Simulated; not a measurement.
```xyz
21

C     0.8217   -2.9681   -0.4503
C     0.1781   -1.6035   -0.6250
C    -0.0330   -0.8850    0.6987
C    -0.7500    0.4515    0.5782
C     0.0275    1.5242   -0.1726
C    -0.7505    2.8224   -0.2668
O     1.3084    1.7358    0.4006
H     0.9685   -3.4703   -1.4093
H     0.2036   -3.6186    0.1752
H     1.7993   -2.8806    0.0320
H    -0.7867   -1.7131   -1.1355
H     0.8044   -0.9920   -1.2822
H     0.9373   -0.7285    1.1814
H    -0.6096   -1.5357    1.3663
H    -0.9773    0.8375    1.5814
H    -1.7178    0.3106    0.0820
H     0.2434    1.1706   -1.1856
H    -1.6965    2.6781   -0.7945
H    -0.1689    3.5787   -0.7967
H    -0.9830    3.2054    0.7330
H     1.1810    2.0806    1.2898
```

Geometry: PBE0-D4/def2-TZVP.

These are results of RKS PBE0-D4/def2-TZVPP, not measurements.

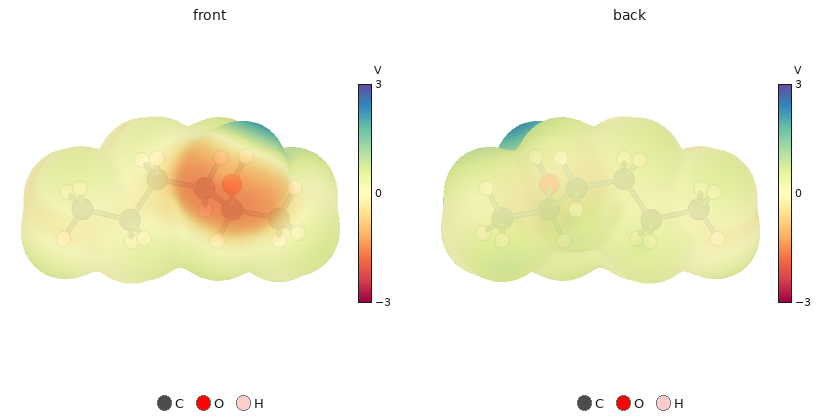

C6H14O (SMILES CCCCC(C)O). The molecular electrostatic potential painted on the density surface at 0.002 e/bohr³, seen from the front and from behind; the colour scale runs from red (negative) to blue (positive).

Q: Where is the surface potential most negative and most positive?

A: The most negative region (about −1.6 V, or −37 kcal/mol for a unit charge) lies over O7, the most positive (about +2.1 V, or +48 kcal/mol for a unit charge) over H21. O7 is a likely acceptor of a hydrogen bond.

The PBE0-D4/def2-TZVPP single point behind this (21 atoms in its input) took 4.4 s of wall time on one NVIDIA H100 GPU, with 2 threads of AMD EPYC 7R13. Command: `dft run in.yaml --threads 2 --pin off --events-out ev --progress --plain --max-ram 22528MiB --backend cuda --devices 0, --max-vram 18GiB`. The host and GPU were shared, and the program was a development build.
